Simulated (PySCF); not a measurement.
Single-point calculation of TlBr

- system: TlBr, SMILES [Br][Tl]
- method: RPA (PBE)/def2-TZVPPD, RKS, core potentials def2-svp (PySCF 2.14.0)

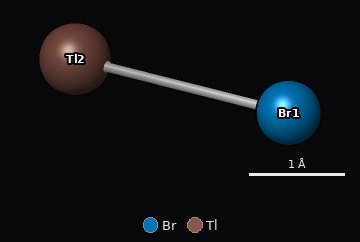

Fig. 1: The structure (ball-and-stick view, seen at a tilt; atoms are numbered from 1 in the order of the input). Sticks mark near contacts. Bond lengths as drawn: Br–Tl 2.62 Å.

### Input (calc.py)
```python
# TlBr
from pyscf import gto, dft
from pyscf.gw.rpa import RPA

mol = gto.M(
    atom='start.xyz',
    charge=0,
    ecp={'Tl': 'def2-svp'},
    basis='def2-tzvppd',
    verbose=3,
    max_memory=1860,
    spin=0,
)

calc0 = dft.RKS(mol)
calc0.xc = 'pbe'
calc0.conv_tol = 1e-10
calc0.grids.level = 5
calc0.kernel()
if not calc0.converged:
    calc0 = calc0.newton().run(calc0.mo_coeff, calc0.mo_occ)

rpa = RPA(calc0, frozen=13)
rpa.kernel()
e_exx = calc0.to_hf().energy_tot(calc0.make_rdm1())
energy = e_exx + rpa.e_corr
print('Final energy', energy)
```

### File start.xyz
```
2

Br     0.000000     0.000000     0.000000
Tl     0.000000     0.000000     2.618191
```

Command:
```bash
OMP_NUM_THREADS=1 python calc.py
```

### The program's output
```
converged SCF energy = -2746.40966672429

WARN: Even tempered Gaussians are generated as DF auxbasis for  Tl

E(RPA) = -2746.68907381527  E_corr = -0.855509249398675  E_hf = -2745.83356456587
Final energy -2744.842802380669
```

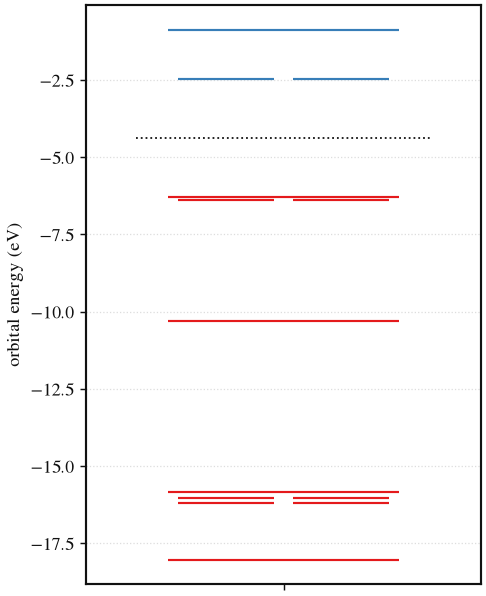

Fig. 2: Orbital energies near the frontier (SCF reference); the dotted line parts filled from empty levels, and levels within 0.02 eV of each other stand side by side. Highest filled −6.30 eV, lowest empty −2.48 eV, 3.82 eV apart.

### Summary

| quantity | value |
| --- | --- |
| outcome | converged |
| total energy | −2744.842802 hartree |
| SCF energy | −2746.409667 hartree |
| correlation energy | −0.855509 hartree |
| basis functions | 113 |
| HOMO of the SCF reference | −6.30 eV |
| LUMO of the SCF reference | −2.48 eV |
| hardware | 1 thread of Intel Xeon @ 2.50GHz (Skylake/Cascade Lake), 189 GiB of memory available, shared host |
| wall time | 29 s |
| peak memory | 0.58 GiB |
